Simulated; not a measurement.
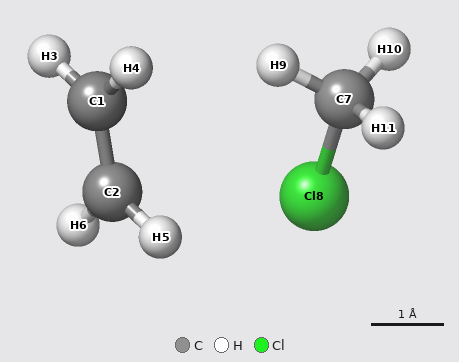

Starting structure of C$_{3}$H$_{7}$Cl (coarse preliminary run). A ball-and-stick model, seen at a tilt.

The calculation used RKS PBE-D4/def2-SVP.

Input file:
```yaml
crystal:
  periodic: [false, false, false]
  atoms:
    - {symbol: C, position_ang: [0.537600, 0.240800, -1.709500]}
    - {symbol: C, position_ang: [-0.647200, -0.309600, -1.541500]}
    - {symbol: H, position_ang: [1.389500, -0.328300, -2.042800]}
    - {symbol: H, position_ang: [0.711000, 1.291200, -1.534500]}
    - {symbol: H, position_ang: [-1.499900, 0.258100, -1.207900]}
    - {symbol: H, position_ang: [-0.819000, -1.358200, -1.719100]}
    - {symbol: C, position_ang: [0.150700, 0.166600, 1.963800]}
    - {symbol: Cl, position_ang: [-0.835800, -1.301700, 1.823400]}
    - {symbol: H, position_ang: [0.724400, 0.272700, 1.047800]}
    - {symbol: H, position_ang: [0.805400, 0.056300, 2.822700]}
    - {symbol: H, position_ang: [-0.516800, 1.012000, 2.097700]}
basis:
  gaussian: {orbitals: def2-SVP}
hamiltonian: {xc: pbe, dispersion: d4}
relax: {f_tol: 0.03, max_steps: 250}
```

Run as
```bash
dft run in.yaml --threads 4 --pin off --events-out ev --progress --plain --max-ram 9574MiB
```

> Predict the outcome.

The atom that moves furthest after the best rigid fit is Cl8 (0.64 Å). Largest moves by element: Cl 0.64 Å, H 0.58 Å, C 0.18 Å. Some distances before and after: C1–H3 1.077 → 1.103 Å, C1–C2 1.317 → 1.342 Å, C7–H10 1.086 → 1.106 Å, C7–Cl8 1.774 → 1.793 Å. After 10 accepted moves (11 points after the start) the energy has fallen by 10.6 kJ/mol. Largest force component: 0.87 eV/Å at the start, 0.028 eV/Å at the end. The line search rejected the trial step at point 2 of the run, counted from 0. The forces were under the threshold at step 8 (counted from 0), but the run went on from there.

Step by step:

```
step  E − E(0), kJ/mol  largest force component, eV/Å      note
   0              0.00                         0.8699          
   1             -8.70                         0.1792          
   2             -8.32                         0.4591  rejected
   3             -9.48                         0.0587          
   4             -9.73                         0.1541          
   5             -9.96                         0.1262          
   6            -10.11                         0.2285          
   7            -10.45                         0.0905          
   8            -10.54                         0.0269          
   9            -10.59                         0.0181          
  10            -10.61                         0.0603          
  11            -10.63                         0.0283
```

Final geometry:

```xyz
11

C     0.5411    0.3264   -1.8726
C    -0.5314   -0.3860   -1.4941
H     1.5210   -0.1495   -2.0462
H     0.4868    1.4167   -2.0316
H    -1.5107    0.0867   -1.3139
H    -0.4792   -1.4749   -1.3281
C     0.1122    0.1198    2.0356
Cl   -1.3389   -0.9115    1.8202
H     0.5190    0.3599    1.0353
H     0.8608   -0.4337    2.6321
H    -0.1809    1.0460    2.5635
```

The end point in the same view:

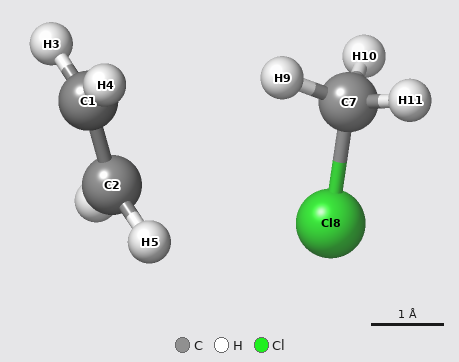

Limits of the set-up: the start holds two separate molecules, 2.8 Å apart at their closest, whose relative position is a soft coordinate.

Time and hardware: the run behind this (11 atoms in its input) took 10 s on 4 threads of AMD EPYC 7R43. The host was shared with other jobs. The program was a development build.
